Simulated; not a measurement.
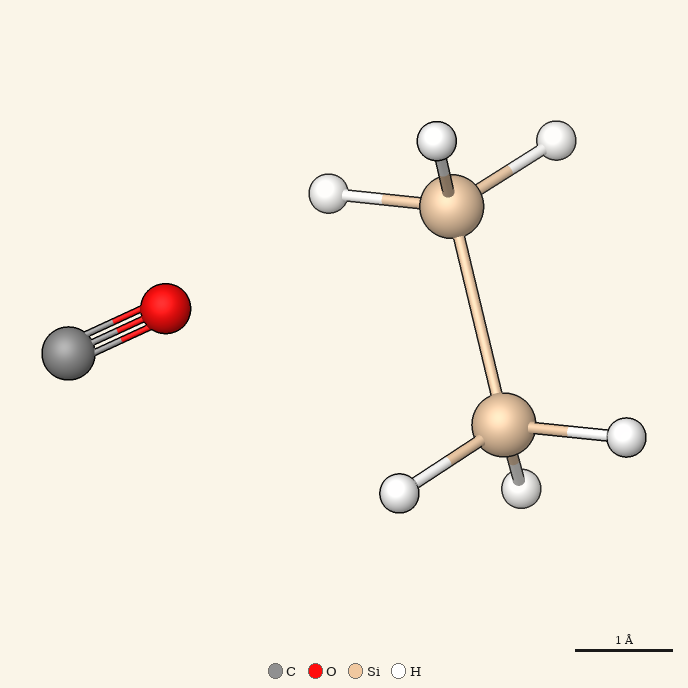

Source: calculation with the program.

A ball-and-stick model of a molecule. Double and triple bonds are drawn as two and three sticks.

Description:

The species is CH₆OSi₂. As SMILES it reads `[C-]#[O+].[SiH3][SiH3]`. Judged by distances it falls into 2 fragments: CO, Si2H6. It has no ring. Among its groups: Si–H bond. Coordination: 2 Si tetrahedral.

Time and hardware: the PBE0-D4/def2-TZVP relaxation behind this (10 atoms in its input) needed 72 s on 4 threads of Arm Neoverse V2. The host was shared, so the time is rough. The program was a development build.
